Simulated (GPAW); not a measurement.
# Ga K ELNES/XANES of zinc-blende (GaAs)₁₋ₓ(GaP)ₓ at x = 0.5 from DFT, part 2 of 2

What does the Ga K edge look like in zinc-blende (GaAs)₁₋ₓ(GaP)ₓ at x = 0.5?

GPAW 26.7.0; X-ray absorption from dipole matrix elements to empty bands, plane-wave PAW PBE.

So far. Step 3 (Ground state of the crystal): The mesh shows a gap of 1.11 eV. The excited electron is kept all the same, so that all members of the series, with or without a gap, are treated alike.

### Step 5. Spectrum with XCH, Ga atom 1

The holes are 7.9 Å apart. In GPAW the data set carries the hole's charge, so charge=0 means a charged cell and charge=-1 a neutral one. The excited electron is kept in the cell, where it fills the lowest empty states and screens the hole. After the field has converged, empty bands are computed with the density fixed and the dipole matrix elements are summed.

The absorber has 2 P at 2.37 Å and 2 As at 2.43 Å (distorted tetrahedral).

Contents of xas.py:

```python
import numpy as np
from ase import Atoms
from ase.parallel import parprint, paropen
from gpaw import GPAW, PW, FermiDirac, Mixer, MixerDif, setup_paths
from gpaw.test import gen
setup_paths.insert(0, '.')
gen('Ga', name='fch1s', xcname='PBE', corehole=(1, 0, 1), write_xml=True)
from gpaw.mpi import world
world.barrier()

atoms = Atoms('GaAsGaPGaAsGaPGaPGaAsGaAsGaP',
    cell=[[0, 5.552, 5.552],
     [5.552, 0, 5.552],
     [5.552, 5.552, 0]],
    scaled_positions=[[0.9951905, 0.0056445, 0.9952219],
     [0.1245443, 0.1249797, 0.1262463],
     [0.0030991, 0.9963077, 0.5061038],
     [0.1241699, 0.1266312, 0.6249786],
     [0.0021608, 0.5025249, 0.9930223],
     [0.1240792, 0.6264598, 0.1249495],
     [0.9982409, 0.4991085, 0.5061945],
     [0.1259828, 0.6257078, 0.6244321],
     [0.502531, 0.0034898, 0.0029881],
     [0.6246381, 0.1262508, 0.126454],
     [0.4963951, 0.9971479, 0.4993291],
     [0.6239915, 0.1246973, 0.625543],
     [0.5032835, 0.4968627, 0.9941096],
     [0.6244698, 0.6257238, 0.1239604],
     [0.4967274, 0.5040973, 0.5033741],
     [0.6258348, 0.6249861, 0.6238586]],
    pbc=True)
atoms.calc = calc = GPAW(legacy_gpaw=True, mode=PW(400, force_complex_dtype=True), xc='PBE', setups={0: 'fch1s'},
    kpts={'size': (3, 3, 3), 'gamma': True}, occupations=FermiDirac(0.04),
    charge=-1, mixer=Mixer(0.1, 5, 50), maxiter=150,
    convergence={'density': 0.0001, 'eigenstates': 1e-6}, txt='scf.txt')
energy = atoms.get_potential_energy() + calc.get_reference_energy()
ef = calc.get_fermi_level()
out = dict(energy=energy, fermi=ef, forces=atoms.get_forces().tolist())
parprint(f'all-electron energy {energy:.4f} eV, Fermi level {ef:.4f} eV')
ev = np.array([[calc.get_eigenvalues(k, s) for k in range(len(calc.get_ibz_k_points()))] for s in range(calc.get_number_of_spins())])
out['homo'], out['lumo'], out['counts'] = ev[ev < ef].max(), ev[ev > ef].min(), sorted(set((ev < ef).sum((0, 2)).tolist()))
out['filled'] = (ev[:, 0] < ef).sum(1).tolist()

from ase.units import Ha
from gpaw.xas import dipole_matrix_elements
nb = int(calc.get_number_of_electrons() / 2) + 175
top, nb = nb, nb + 8 + nb // 12
nscf = calc.fixed_density(kpts={'size': (4, 4, 4), 'gamma': True}, nbands=nb,
    convergence={'bands': top, 'eigenstates': 5e-3}, maxiter=60, txt='nscf.txt')
cell = atoms.cell.array
ops = [cell.T @ U.T @ np.linalg.inv(cell.T) for U in nscf.wfs.kd.symmetry.op_scc]
filled = [32]  # bands filled in the ground state, by spin
E = np.arange(-6, 30, 0.1)
fwhm = np.interp(E, [4, 25], [1.82, 3.5])
Y, X, zero, highest = 0, 0, 1e9, 1e9
for spin in range(nscf.get_number_of_spins()):
    wfs = nscf.wfs
    mine = wfs.bd.get_slice()  # this rank's bands
    A = dipole_matrix_elements(wfs.setups[0])
    eps = np.zeros((wfs.kd.nibzkpts, nb))
    d = np.zeros((3, A.shape[1], wfs.kd.nibzkpts, nb), complex)
    for kpt in wfs.kpt_u:
        if kpt.s == spin and 0 in kpt.P_ani:
            eps[kpt.k, mine] = kpt.eps_n * Ha
            d[:, :, kpt.k, mine] = (kpt.weight * wfs.nspins / 2) ** 0.5 * np.inner(A, kpt.P_ani[0])
    world.sum(eps)
    world.sum(d)
    T = np.einsum('amkn,bmkn->abkn', d, d.conj()).real
    T = sum(np.einsum('ai,ijkn,bj->abkn', R, T, R) for R in ops) / len(ops)
    empty = np.ones_like(eps, bool) & (np.arange(nb) >= filled[spin])
    zero, highest = min(zero, eps[empty].min()), min(highest, eps[:, top - 1].min())
    lines = [(eps, T, empty)] if spin == 0 else lines + [(eps, T, empty)]
for eps, T, empty in lines:
    f = np.einsum('aakn->akn', T).reshape(3, -1)
    x = eps.ravel() - zero
    w = np.interp(x, E, fwhm) / 2.35482
    g = np.exp(-0.5 * ((E[:, None] - x) / w) ** 2) / (w * (2 * np.pi) ** 0.5)
    Y = Y + (f * empty.ravel()) @ g.T
    X = X + (f * ~empty.ravel()) @ g.T
out.update(E=E.round(2).tolist(), xas=Y.tolist(), xes=X.tolist(), zero=zero, valid=highest - zero, nk=len(eps), nb=nb)
for i in range(0, len(E), 10):
    parprint(f'{E[i]:7.2f}', *(f'{v:10.3e}' for v in Y[:, i]))
import json
with paropen('out.json', 'w') as f:
    json.dump(out, f)
```

Command:

```bash
$ OMP_NUM_THREADS=1 mpirun -n 4 gpaw python xas.py
```

Numbers of over 12 decimals in the logs are rounded to 6 here.

Output:

```text
Input parameters:
  charge: -1
  convergence: {density: 0.0001,
                eigenstates: 1e-06}
  kpts: {gamma: True,
         size: (3, 3, 3)}
  maxiter: 150
  mixer: {backend: pulay,
          beta: 0.1,
          method: separate,
          nmaxold: 5,
          weight: 50}
  mode: {ecut: 400.0,
         force_complex_dtype: True,
         name: pw}
  occupations: {fixmagmom: False,
                name: fermi-dirac,
                width: 0.04}
  setups: {0: fch1s}
  xc: PBE

Initialize ...

[... PAW data sets ...]

Reference energy: -695891.487488  # eV

Spin-paired calculation

[... convergence settings ...]
Symmetries present (total): 1
  [... symmetry matrices ...]

27 k-points: 3 x 3 x 3 Monkhorst-Pack grid
14 k-points in the irreducible part of the Brillouin zone
       k-points in crystal coordinates                weights
   0:     0.00000000    0.00000000    0.00000000          1/27
   1:     0.00000000    0.00000000    0.33333333          2/27
   2:     0.00000000    0.33333333   -0.33333333          2/27
   3:     0.00000000    0.33333333    0.00000000          2/27
   4:     0.00000000    0.33333333    0.33333333          2/27
   5:     0.33333333   -0.33333333   -0.33333333          2/27
   6:     0.33333333   -0.33333333    0.00000000          2/27
   7:     0.33333333   -0.33333333    0.33333333          2/27
   8:     0.33333333    0.00000000   -0.33333333          2/27
   9:     0.33333333    0.00000000    0.00000000          2/27
          ...
  13:     0.33333333    0.33333333    0.33333333          2/27

Wave functions: Plane wave expansion
  Cutoff energy: 400.000 eV
  Number of coefficients (min, max): 6177, 6253
  Pulay-stress correction: 0.000000 eV/Ang^3 (de/decut=0.000000)
  Using FFTW library
  Wavefunction extrapolation:
    Improved wavefunction reuse through dual PAW basis

Occupation numbers: Fermi-Dirac:
  width: 0.0400  # eV

Eigensolver
   Davidson(niter=2)

Densities:
  Coarse grid: 40*40*40 grid
  Fine grid: 80*80*80 grid
  Total Charge: 0.000000

Density mixing:
  Method: separate
  Backend: pulay
  Linear mixing parameter: 0.1
  old densities: 5
  Width of damping distribution: 1.1
  Damping of long wavelength oscillations: 50

[... Hamiltonian set-up ...]
Number of atoms: 16
Number of atomic orbitals: 64
Number of bands in calculation: 43
Number of valence electrons: 65
Bands to converge: occupied

... initialized

Initializing position-dependent things.

Density initialized from atomic densities
Creating initial wave functions:
  43 bands from LCAO basis set

                         Ga

                          Ga  Ga
                           P   Ga
                   As
                       Ga
                    As
                            Ga
            P             P   Ga
                 As
        Ga
                   P
          As

Atomic positions and initial magnetic moments

Positions:
   0 Ga     5.556810   11.050770    5.556636    ( 0.0000,  0.0000,  0.0000)
   1 As     1.394807    1.392389    1.385357    ( 0.0000,  0.0000,  0.0000)
   2 Ga     8.341389    2.827095    5.548707    ( 0.0000,  0.0000,  0.0000)
   3 P      4.172938    4.159272    1.392448    ( 0.0000,  0.0000,  0.0000)
   4 Ga     8.303278    5.525257    2.802015    ( 0.0000,  0.0000,  0.0000)
   5 As     4.171824    1.382607    4.166993    ( 0.0000,  0.0000,  0.0000)
   6 Ga     5.581442    8.352625    8.313284    ( 0.0000,  0.0000,  0.0000)
[...]
13 As     4.162247    4.155284    6.941075    ( 0.0000,  0.0000,  0.0000)
  14 Ga     5.593481    5.552564    5.556579    ( 0.0000,  0.0000,  0.0000)
  15 P      6.933586    6.938298    6.944558    ( 0.0000,  0.0000,  0.0000)

Unit cell:
           periodic     x           y           z      points  spacing
  1. axis:    yes    0.000000    5.552000    5.552000    40     0.1603
  2. axis:    yes    5.552000    0.000000    5.552000    40     0.1603
  3. axis:    yes    5.552000    5.552000    0.000000    40     0.1603

  Lengths:   7.851714   7.851714   7.851714
  Angles:   60.000000  60.000000  60.000000

Effective grid spacing dv^(1/3) = 0.1749

iter:   1   -79.900414
iter:   2   -78.230862   -1.67  -0.81
iter:   3   -76.745712   -1.36  -0.88
iter:   4   -76.653316   -2.41  -1.13
iter:   5   -76.700117   -2.69  -1.35
iter:   6   -76.682383   -2.67  -1.70
iter:   7   -76.662423   -3.69  -2.03
iter:   8   -76.661778c  -3.87  -2.35
iter:   9   -76.658102c  -3.99  -2.38
iter:  10   -76.657953c  -5.16  -2.91
iter:  11   -76.657950c  -5.73  -3.01
iter:  12   -76.657896c  -6.12c -3.14
iter:  13   -76.657889c  -6.30c -3.26
iter:  14   -76.657893c  -6.46c -3.40
iter:  15   -76.657889c  -7.43c -3.55
iter:  16   -76.657888c  -7.23c -3.71
iter:  17   -76.657888c  -7.39c -3.96
iter:  18   -76.657888c  -8.08c -4.11c

Converged after 18 iterations.

Dipole moment: (-24.242989, -23.654735, -26.122093) |e|*Ang

Energy contributions relative to reference atoms: (reference = -695891.487488)

Kinetic:       +224.034966
Potential:     -200.305581
External:        +0.000000
XC:            -100.451902
Entropy (-ST):   -0.014198
Local:           +0.071728
SIC:             +0.000000
--------------------------
Free energy:    -76.664987
Extrapolated:   -76.657888

Showing only first 2 kpts
 Kpt  Band  Eigenvalues  Occupancy
  0    30      4.98009    2.00000
  0    31      4.98697    2.00000
  0    32      5.28808    2.00000
  0    33      6.10442    1.98804

  1    30      4.55931    2.00000
  1    31      4.59445    2.00000
  1    32      6.03942    1.99763
[...]
Fermi level: 6.30894

No gap
No difference between direct/indirect transitions

Forces in eV/Ang:
  0 Ga    0.00067   -0.24128    0.01497
  1 As    0.13194    0.12399    0.12014
  2 Ga    0.01542    0.08833   -0.18315
  3 P    -0.05062   -0.04612    0.04311
  4 Ga   -0.01804   -0.24522    0.04177
  5 As   -0.13565    0.12674   -0.13954
  6 Ga    0.22362    0.05324   -0.06878
[...]
13 As    0.00940    0.01193   -0.02501
 14 Ga    0.05117    0.02136    0.00487
 15 P     0.00662   -0.01296   -0.01257
Scalar-relativistic atomic PBE calculation for Ga (Gallium, Z=31)
Core hole in 1s state (1s occupation: 1.0)
600 radial gridpoints.
|------------------------------------------------|
|------------------------------------------------|
[... the atom generator's iteration count ...]

Energy contributions:
-------------------------
Kinetic:    +1582.696000
XC:           -66.183414
Potential:  -3077.448795
-------------------------
Total:      -1560.936209

state      eigenvalue         ekin         rmax
-----------------------------------------------
1s^1.0 :  -389.489147   491.277840        0.032
2s^2.0 :   -49.683385    97.080870        0.179
2p^6.0 :   -44.278459    95.840630        0.142
3s^2.0 :    -6.370658    22.110120        0.549
3p^6.0 :    -4.569804    20.074579        0.544
3d^10.0:    -1.425937    15.061013        0.502
4s^2.0 :    -0.719303     2.623253        1.733
4p^1.0 :    -0.414984     1.688292        2.088
-----------------------------------------------
(units: Bohr and Hartree)

Generating PAW setup
Kinetic energy of the core from tauc = 1590.667748
Cutoffs:
rc(s)=2.200
rc(p)=2.200
rc(d)=2.200
rc(vbar)=1.980
rc(comp)=2.200
rc(nct)=2.200

Kinetic energy of the core states: 1575.761202
Charge: 1.0
Core electrons: 27.0
Valence electrons: 3.0
Pseudo-core charge: 1.204949
Shape function alpha=2.066
Pseudo-electron charge 4.635910
state    eigenvalue         norm
--------------------------------
4s(2) :    -0.719303     1.202912
*s    :     0.280697
4p(1) :    -0.414984     1.025137
*p    :     0.585016
*d    :     0.000000
--------------------------------

Diagonalizing with gridspacing h=0.050

state   all-electron     PAW
-------------------------------
4s:      -0.719303    -0.719529
4p:      -0.414984    -0.415179
*d:                   -0.111571
*f:                   -0.022852
-------------------------------
all-electron energy -695968.1454 eV, Fermi level 6.3089 eV
[...]
27.00  1.247e-07  1.242e-07  1.250e-07
  28.00  1.323e-07  1.334e-07  1.331e-07
  29.00  1.336e-07  1.370e-07  1.345e-07
```

Run time: 4.6 min. Hardware: 4 MPI ranks of Arm Neoverse V2, shared host; peak memory 0.69 GiB; 18 min of CPU time.

The Ga K spectrum, Ga atom 1, excited-electron core hole (neutral cell) (energy from the bottom of the conduction band, which holds the excited electron; intensity scaled to a mean of 1 over the first 20 eV):

| E (eV) | intensity |
| --- | --- |
| -2.0 | 0.00 |
| -0.5 | 0.04 |
| 1.0 | 0.50 |
| 2.5 | 1.22 |
| 4.0 | 1.78 |
| 5.5 | 1.23 |
| 7.0 | 0.97 |
| 8.5 | 0.92 |
| 10.0 | 0.97 |
| 11.5 | 1.13 |
| 13.0 | 1.07 |
| 14.5 | 0.93 |
| 16.0 | 0.78 |
| 17.5 | 0.82 |
| 19.0 | 0.81 |
| 20.5 | 0.79 |
| 22.0 | 0.77 |
| 23.5 | 0.72 |
| 25.0 | 0.73 |
| 26.5 | 0.79 |

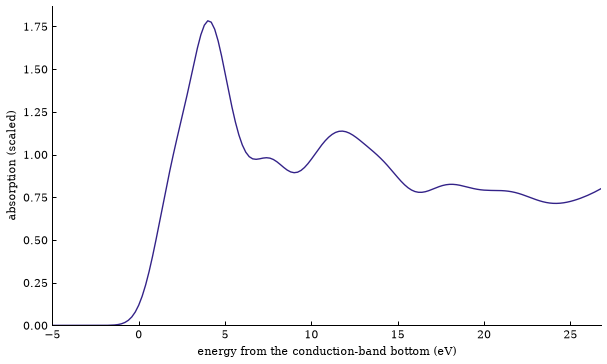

The Ga K edge, Ga atom 1, excited-electron core hole (neutral cell): main maxima at 4.0, 11.8 and 18.2 eV.

Main maxima below 26 eV (height): 4.0 eV (1.78), 11.8 eV (1.14) and 18.2 eV (0.83). A K edge sees empty p states on the absorber.

The energy difference (zero at 10402 eV) isn't read as a photon energy: for so heavy an absorber the terms left out (the hole's spin, the functional's error) amount to tens of eV or more.

### Step 6. Results

| Item | Value |
| --- | --- |
| absorber and edge | Ga K, atom 1 of the ground-state input (counted from 1) |
| surroundings | 2 P at 2.37 Å and 2 As at 2.43 Å (distorted tetrahedral) |
| highest intensity below 24 eV | 4.0 eV above the zero, height 1.78 |

What this shows: The Ga K edge of atom 1, with 2 P at 2.37 Å and 2 As at 2.43 Å (distorted tetrahedral), has its highest intensity of the first 24 eV at 4.0 eV above the zero, 1.8 times the mean level of the first 20 eV (Gaussian full width 1.82 eV up to 4 eV, rising linearly to 3.5 eV at 25 eV). The script folds with a Gaussian, whereas the core hole's own line is a Lorentzian, so the onset is too steep and the first peak too high.

[Banner, clock and machine lines of the logs are left out without a mark of their own.]

[Logs are printed without paths, hosts, clocks, repeated set-up lines and the standing remarks that a program may print on its own settings, such as how far it seeks lower states.]

[Hosts, paths, dates, database ids (printed as entryN), source tags and the programs' standing remarks are cut or masked in the printed files.]

[Lists of maxima count a maximum above −3 eV only where it reaches 4 % of the highest in the window and stands out from its surroundings by 2 % of it (1.5 % where it reaches 55 %); shoulders and weaker maxima are passed over, and of the rest the first, up to two pre-edge ones and the few strongest are named.]
